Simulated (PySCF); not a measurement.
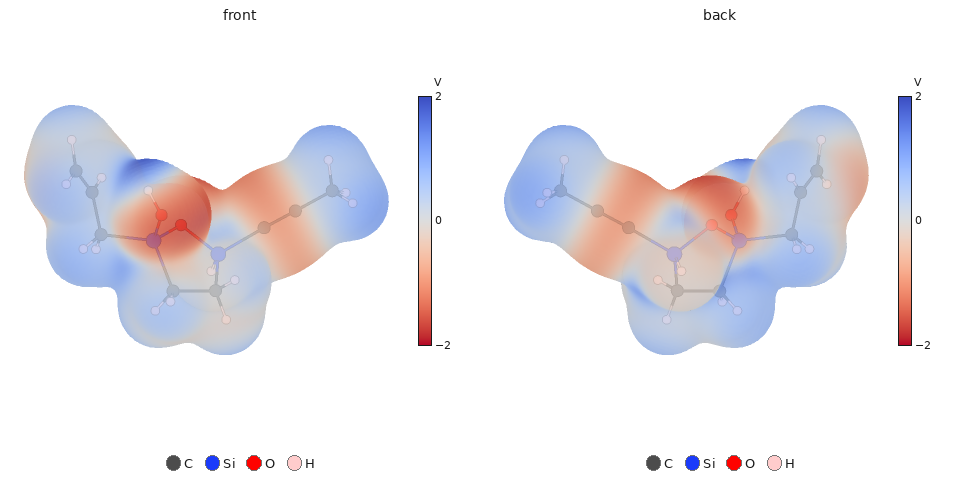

C₈H₁₄O₂Si₂. The molecular electrostatic potential painted on the density surface at 0.002 e/bohr³, seen from the front and from behind; red is negative and blue positive.

Geometry: PBE0-D3(BJ)/def2-SVP.

Method: PBE0/pcSseg-1, SCF density, gas phase, non-relativistic (PySCF 2.14.0).

Input file:

```
{"job": {"kind": "nmr", "xc": "PBE0", "basis": "pcSseg-1"}, "charge": 0, "multiplicity": 1}
C     -2.897862     3.152369     1.175967
C     -2.603155     2.351420     0.145165
C     -2.826722     0.876978     0.102365
Si    -1.222000     0.011040     0.566529
O     -0.707076     0.622626     2.020774
C     -1.211517    -1.868228     0.636285
C      0.180896    -2.328879     0.149939
Si     0.762077    -1.074783    -1.144158
C      2.560099    -0.777857    -1.097238
C      3.768451    -0.615501    -1.069706
C      5.204014    -0.412289    -1.035622
O     -0.106701     0.277851    -0.660397
H     -3.409949     2.773088     2.067154
H     -2.659745     4.218873     1.153245
H     -2.089702     2.781511    -0.723711
H     -3.601577     0.567668     0.823647
H     -3.136239     0.542270    -0.900644
H     -0.838963     1.575030     2.105520
H     -1.457936    -2.258211     1.636292
H     -1.997213    -2.235117    -0.047888
H      0.181922    -3.368410    -0.214721
H      0.905630    -2.285780     0.980520
H      0.376595    -1.431911    -2.540786
H      5.687385    -1.117294    -0.341508
H      5.648199    -0.557578    -2.032719
H      5.445717     0.609103    -0.702395
```

Command:

```sh
OMP_NUM_THREADS=2 python probes_run.py task.json out
```

**Where is the surface potential most negative and most positive?**

The most negative region (about −1.6 V) lies over O5 and O12, the most positive (about +1.6 V) over H18.

**How polar is the molecule by this calculation?**

Its dipole moment is 0.83 D.

Time and hardware: the PBE0/pcSseg-1 NMR shielding run behind this (26 atoms in its input) took 2 min of wall time on 2 threads of Intel Xeon Platinum 8175M, with a peak memory of 2.6 GiB. The host was shared, so the time is rough.
